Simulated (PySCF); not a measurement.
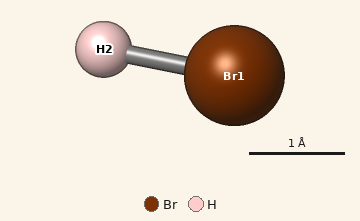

Fig. 1: The structure (ball-and-stick view, seen at an oblique angle; atoms are numbered from 1 in the order of the input). Bond lengths as drawn: Br–H 1.47 Å.

# HBr: a changed input and its effect

System: HBr, charge +1, multiplicity 2.
Method of run 1: UKS PBE-D4/def2-TZVPP (PySCF 2.14.0).

The geometry comes from this level: PBE-D4/def2-TZVPP. Text and figures count atoms from 1; the logs count them from 0 in places.

### Input file, run 1
```python
import json, numpy as np
from pyscf import gto, scf, dft, mp, cc, lib
mol = gto.M(atom="""
Br    -0.000000     0.000000    -0.009230
H     -0.000000    -0.000000     1.459157
""", basis='def2-TZVPP', charge=1, spin=1, verbose=3, max_memory=4000)
def mean_field(mol):
    mf = dft.UKS(mol, xc='pbe')
    mf.grids.level = 4
    mf.disp = "d4"
    mf.conv_tol = 1e-9; mf.chkfile = None; mf.max_cycle = 100
    return mf
last = {}
def solved(mol):
    mf = mean_field(mol); mf.kernel(last.get('dm'))
    if not mf.converged: mf = mf.newton().run(mf.mo_coeff, mf.mo_occ).undo_soscf()
    for _ in range(2 if mol.verbose or not last else 0):   # follow an internal instability downhill
        mo, _, stable, _ = mf.stability(return_status=True)
        if stable: break
        mf.kernel(mf.make_rdm1(mo, mf.mo_occ))
        if not mf.converged: mf = mf.newton().run(mf.mo_coeff, mf.mo_occ).undo_soscf()
    assert mf.converged
    last['dm'] = mf.make_rdm1()
    return mf
out = {}
def energy(mol, gradient=False):
    mf = out['mf'] = solved(mol)
    e = mf.e_tot
    out.update(e=e, ref=mf.e_tot)
    if not gradient: return e
    return e, mf.nuc_grad_method().kernel()
print('Total energy: %.8f Eh' % energy(mol))
mf = out.pop('mf')
out['s2'] = mf.spin_square()[0]
out['dipole'] = mf.dip_moment(unit='Debye').tolist()
h = mf.Hessian().kernel()
for i in range(mol.natm): h[i, i] -= h[i].sum(0)   # sum_rule: a rigid shift costs nothing (the analytic Hessian lacks the grid's response)
d = np.random.default_rng(1).normal(size=(mol.natm, 3)); d *= 0.01 / np.linalg.norm(d); x = mol.atom_coords()   # check against two gradients
dg = (energy(mol.set_geom_(x + d, 'bohr', inplace=False).set(verbose=0), True)[1] - energy(mol.set_geom_(x - d, 'bohr', inplace=False).set(verbose=0), True)[1]) / 2; dg -= dg.mean(0)
off = np.linalg.norm(np.einsum('ijab,jb->ia', h, d) - dg) / np.linalg.norm(dg); print('Hessian against finite differences: %.4f' % off); assert off < 0.04
energy(mol.set(verbose=0)); out.pop('mf')
from pyscf.hessian import thermo
w = thermo.harmonic_analysis(mol, h, imaginary_freq=False)['freq_wavenumber']
print('Vibrations: ' + ' '.join('%.2f' % v for v in w) + ' cm-1, zero-point energy %.6f eV' % (w[w > 0].sum() / 2 / 8065.544))
out['hessian'] = h.transpose(0, 2, 1, 3).reshape(3 * mol.natm, -1).tolist()
out['x'] = mol.atom_coords(unit='angstrom').tolist()
json.dump(out, open('result.json', 'w'))
```

Launched with:
```bash
OMP_NUM_THREADS=2 python input.py
```

Hardware: 2 threads of Arm Neoverse N1, 98 GiB of memory available, shared host.

### Output (run 1)
```
WARN: HOMO -0.297505576911004 >= LUMO -0.297505576911007
WARN: HOMO -0.659745642640264 >= LUMO -0.658984927387281
converged SCF energy = -2573.93938334632  <S^2> = 0.75262986  2S+1 = 2.0026281
<class 'pyscf.dft.uks.UKS'> wavefunction is stable in the internal stability analysis
Total energy: -2573.93938335 Eh
WARN: System has nonzero charge 1; the dipole moment is origin-dependent.
Location of origin: [0. 0. 0.]
Dipole moment(X, Y, Z, Debye):  0.00000,  0.00000,  1.59369
WARN: DFTD4 does not support analytical Hessian, using finite difference.
Hessian against finite differences: 0.0036
Vibrations: 2357.63 cm-1, zero-point energy 0.146154 eV
```

The input of run 2 differs as follows (lines with − go, lines with + come):
```diff
-Br    -0.000000     0.000000    -0.009230
-H     -0.000000    -0.000000     1.459157
+Br    -0.000000     0.000000    -0.002358
+H     -0.000000    -0.000000     1.452344
-    mf = dft.UKS(mol, xc='pbe')
+    mf = dft.UKS(mol, xc='pbe0')
```

Predict how the results change.

The total energies belong to different methods, so their difference says nothing on which is more stable or more accurate. The functional changes from PBE to PBE0.

### Output (run 2)
```
WARN: HOMO -0.334264535639422 >= LUMO -0.334264535639414
converged SCF energy = -2574.02860196955  <S^2> = 0.75372689  2S+1 = 2.0037234
<class 'pyscf.dft.uks.UKS'> wavefunction is stable in the internal stability analysis
Total energy: -2574.02860197 Eh
WARN: System has nonzero charge 1; the dipole moment is origin-dependent.
Location of origin: [0. 0. 0.]
Dipole moment(X, Y, Z, Debye): -0.00000,  0.00000,  1.65041
WARN: DFTD4 does not support analytical Hessian, using finite difference.
Hessian against finite differences: 0.0020
Vibrations: 2449.34 cm-1, zero-point energy 0.151840 eV
```

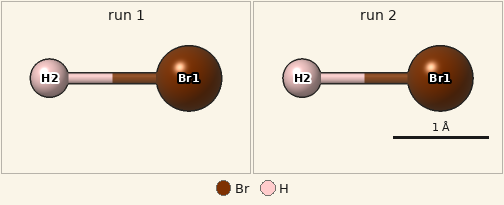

Fig. 2: The two input geometries at one scale (ball-and-stick view, seen at a tilt). The largest moves after the best rigid fit, 0.007 Å, are those of Br1 and H2. By element the largest moves are Br 0.007 Å, H 0.007 Å. Among the contacts that change: Br1–H2 1.468 → 1.455 Å.

### The two runs side by side

| quantity | run 1 | run 2 |
| --- | --- | --- |
| outcome | converged | converged |
| total energy (hartree) | −2573.939383 | −2574.028602 |
| ⟨S²⟩ | 0.753 | 0.754 |
| wall time (shared host) | 61 s | 67 s |
